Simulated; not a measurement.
System: CH$_{4}$AlFO···CH$_{4}$.

| atom | x (Å) | y (Å) | z (Å) |
| --- | --- | --- | --- |
| Al | -1.1697 | 0.0475 | 0.1198 |
| C | 1.6732 | -0.2876 | 0.8853 |
| C | -0.7206 | -0.1302 | -1.7494 |
| F | -1.5883 | -1.2772 | 1.0242 |
| H | 1.2064 | 0.7009 | 0.9261 |
| O | -1.3541 | 1.5777 | 0.8216 |
| H | 2.0964 | -0.4555 | -0.1036 |
| H | 2.4639 | -0.3121 | 1.6347 |
| H | 0.9618 | -1.0826 | 1.1254 |
| H | -0.0904 | 0.6967 | -2.0853 |
| H | -1.6249 | -0.1206 | -2.3655 |
| H | -0.1998 | -1.0688 | -1.9523 |
| H | -1.6538 | 1.7117 | 1.7190 |

The product side of a reaction path; geometry: PBE0-D4/def2-TZVP.

Computed with RKS PBE0-D4/def2-TZVPP.

Q: What can the converged electron density and electron localisation function tell about the bonding?

A: Al–F (1.66 Å): ρ at the midpoint is about 0.9 e/Å³; the ELF peaks at about 0.85 in the valence shell of F, 0.5 Å from its nucleus, and is about 0.40 at the midpoint.
Al–O (1.69 Å): ρ at the midpoint is about 0.91 e/Å³; the ELF peaks at about 0.90 in the valence shell of O, 0.6 Å from its nucleus, and is about 0.50 at the midpoint.
C–Al (1.93 Å): ρ at the midpoint is about 0.76 e/Å³; the ELF peaks at about 0.95 between the atoms (a shared but strongly polarised pair).
O–H (0.96 Å): the density is about 3.8 e/Å³ at the midpoint; the ELF climbs to about 1 towards the hydrogen, as it does in any bond to H (a covalent bond by its length).

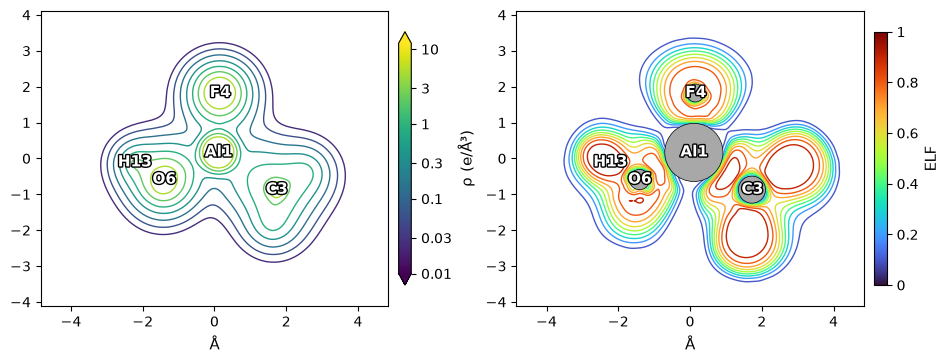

Computed electron density and electron localisation function on the plane of atoms Al1, O6 and H13, in this order. Grey discs cover the atomic cores in the ELF map. 

Time and hardware: the PBE0-D4/def2-TZVPP run behind this (13 atoms in its input) took 3.7 s on 8 threads of Arm Neoverse V1. Launch command: `dft run in.yaml --threads 8 --pin off --events-out ev --progress --plain --max-ram 19148MiB`. The host was shared with other jobs. The program was a development build.
